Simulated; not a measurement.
# CH2ClInSn (charge +1, doublet): what the fields show

Input

```
crystal:
  periodic: [false, false, false]
  atoms:
    - symbol: C
      position_ang: [-1.733550, 0.473949, 0.226258]
    - symbol: Cl
      position_ang: [-3.142381, -0.029956, 3.306454]
    - symbol: In
      position_ang: [-4.368665, 0.242597, 0.666123]
    - symbol: Sn
      position_ang: [-0.904868, -0.284205, 2.174352]
    - symbol: H
      position_ang: [-1.445160, -0.011436, -0.729744]
    - symbol: H
      position_ang: [-1.739121, 1.580743, 0.100988]
basis:
  gaussian:
    orbitals: def2-TZVPD
total_charge: 1
magnetization:
  spin_polarized: true
  initial_magnetization: 1
hamiltonian:
  xc: pbe0
output:
  forces: true
  orbitals: {seedname: orbitals}
```

Run with:

```sh
dft run input.yaml --threads 2 --pin off --max-ram 4350MiB --events-out events.jsonl --progress --plain --runs-dir runs
```

Geometry: BLYP-D3(BJ)/def2-SVP; core potentials replace the inner electrons of In and Sn.

Method: isolated molecule in a Gaussian basis; Kohn-Sham density functional theory, functional PBE0.

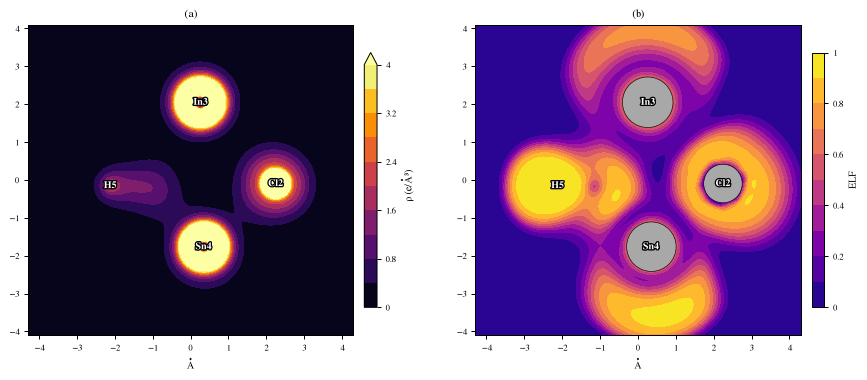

Figure 1. (a) electron density; (b) ELF on the plane of atoms In3, Cl2 and Sn4. Grey discs cover the atomic cores in the ELF map.

> Interpret the plot.

The section cuts through Cl, In, Sn and H sites.
Sn–Cl (2.52 Å): the density is about 0.43 e/Å³ at the midpoint; the ELF peaks at about 0.85 in the valence shell of Cl, 0.9 Å from its nucleus, and drops to about 0.15 between the two atoms.
In–Cl (2.92 Å): ρ at the midpoint is about 0.19 e/Å³; the ELF peaks at about 0.90 in the valence shell of Cl, 0.8 Å from its nucleus, and drops to about 0.10 between the two atoms.
The ELF also peaks beside Cl2, away from the bonds: non-bonding electrons, paired or unpaired.

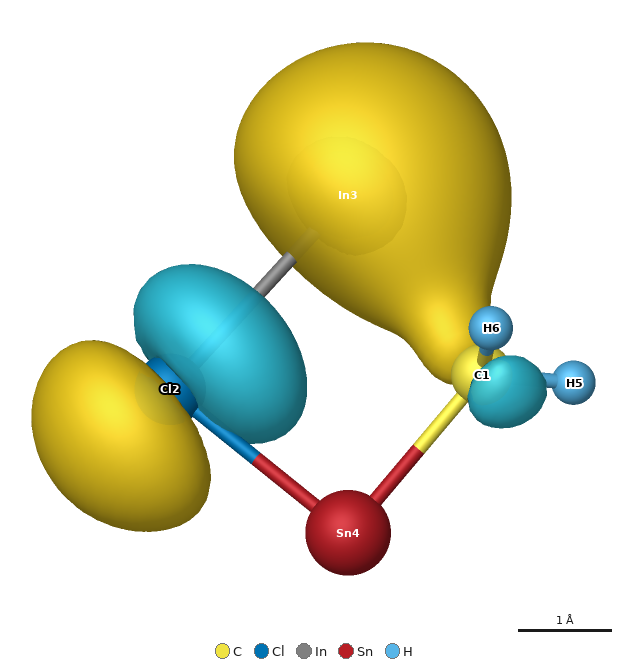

Figure 2. The HOMO−1 (β) at ±0.1 Å⁻³ᐟ² (yellow and cyan are the two phases), seen at a tilt.

> Where does this orbital lie, and at what energy?

By Hirshfeld shares it lies mainly on Cl2 (about 45 %) and In3 (about 45 %). Its energy is −12.65 eV.

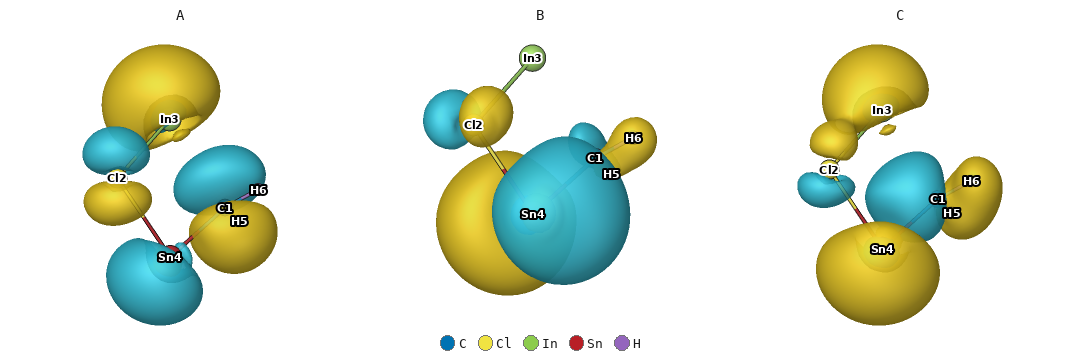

Figure 3. Three frontier orbitals at ±0.08 Å⁻³ᐟ² (yellow and cyan are the two phases), in no order.

> Order the three orbitals by energy and name them. All are α orbitals.

C is the HOMO−1 (α) (−12.33 eV). Its weight (Hirshfeld) is mainly on Sn4 (about 40 %), C1 (about 30 %) and In3 (about 20 %). A is the HOMO (α) (−11.16 eV). It lies mainly on C1 (about 35 %), In3 (about 30 %), Sn4 (about 20 %) and Cl2 (about 10 %). B is the LUMO (α) (−7.25 eV). It lies mainly on Sn4 (about 85 %) and Cl2 (about 5 %).

> What is the gap between the highest occupied and lowest empty α orbitals?

3.91 eV between the orbital energies.

Run time: the run behind this (6 atoms in its input) took 21 s on 2 threads of Intel Xeon Platinum 8259CL (Skylake/Cascade Lake). The host was shared with other jobs. The program was a development build.
